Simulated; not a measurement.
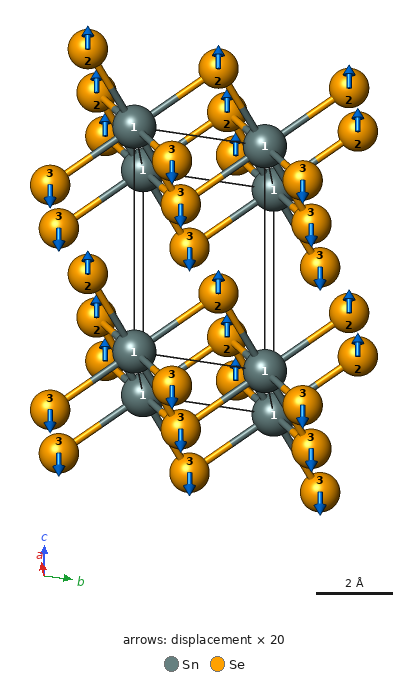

A relaxation of solid SnSe2 (built on the CdI2 type). The starting structure is drawn; blue arrows show the displacements (the part carried along by the change of the cell is left out), magnified 20 times.

Style: ball-and-stick. Shown: the cell of the calculation, from a free direction.

Method: DFT PBEsol, scalar-relativistic, plane waves, PAW. Settings: plane-wave cutoff 420 eV; k-point mesh 10 × 10 × 6; occupations gaussian; smearing width 0.05 eV; no spin polarisation; cell and atoms relaxed; force threshold 0.01 eV/Å; at most 60 steps.

**Which element moves most?**

Selenium: up to 0.033 Å, against 0.000 Å for tin.

**What did the optimiser do to the structure, and how much energy did it gain?**

The energy falls by 2.1 meV per atom in 2 accepted moves (4 points after the start). The largest force component goes from 0.14 to 0.00091 eV/Å. The pressure goes from −0.24 to −0.01 GPa. The line search rejected the trial step at point 1 of the run. The SCF was repeated once at an unchanged geometry on a basis and grid sized afresh for the cell, which shifted the energy by 0.1 meV per atom at most. The largest moves relative to the cell, 0.033 Å, are those of Se2 and Se3. Se2 goes along +c. Sn stays in place. Cell: a = b 3.846 → 3.817 Å (−0.7 %), c 6.204 → 6.167 Å (−0.6 %). Volume −2.1 %. The space group stays P-3m1 (No. 164). Cost: 14 s on 4 threads of Arm Neoverse V1, on a shared host, peak memory 0.45 GiB.

Limits of the set-up: layers or molecules are held without a dispersion correction, so their spacing is unreliable.
